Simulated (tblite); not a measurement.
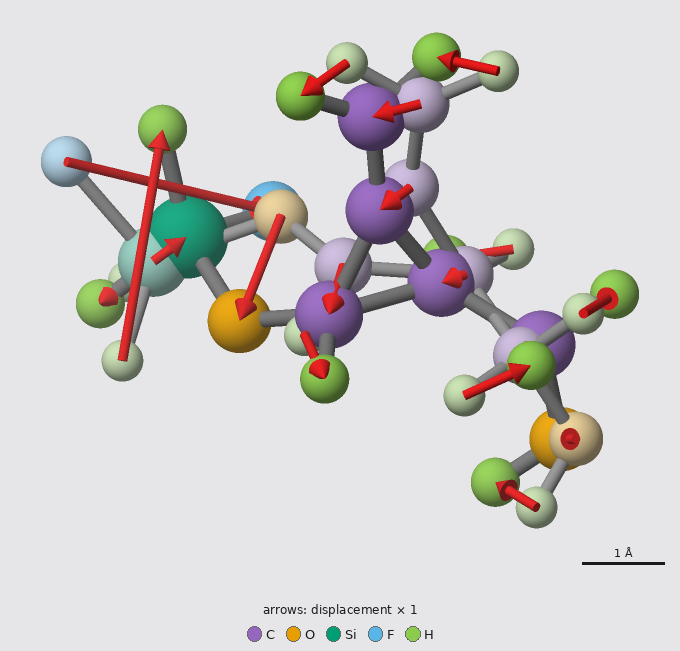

This is a relaxation of C$_{5}$H$_{9}$FO$_{2}$Si. The starting structure is drawn faded, the final one solid; red arrows show the displacements, at their true length. The two geometries are superimposed by the best rigid fit.

The picture is a ball-and-stick view, seen at a tilt.

These are results of GFN2-xTB geometry optimisation, gas phase in tblite 0.8.0, not measurements. 

**What happened in the run?**

The atom that moves furthest after the best rigid fit is the F atom (3.08 Å). By element the largest moves are F 3.08 Å, H 2.88 Å, O 1.58 Å, C 0.92 Å, Si 0.51 Å. Some distances before and after: F–Si 1.687 → 1.612 Å, O–Si 1.680 → 1.609 Å, C–C 1.517 → 1.468 Å, C–C 1.488 → 1.523 Å. Bond angles that change, for instance: C–O–Si 119.5° → 133.1°, C–C–C 108.1° → 121.5°, O–Si–H 114.0° → 100.6°. Among other motions, torsion angles change about C–O by about 160°, C–O by about 55°, O–Si by about 50°. The energy falls by 0.927 eV in 250 geometry steps.

The GFN2-xTB geometry optimisation behind this (18 atoms in its input) took 3.1 s (wall time) on one thread of Arm Neoverse N1, with a peak memory of 0.18 GiB. The host was shared, so the time is rough.
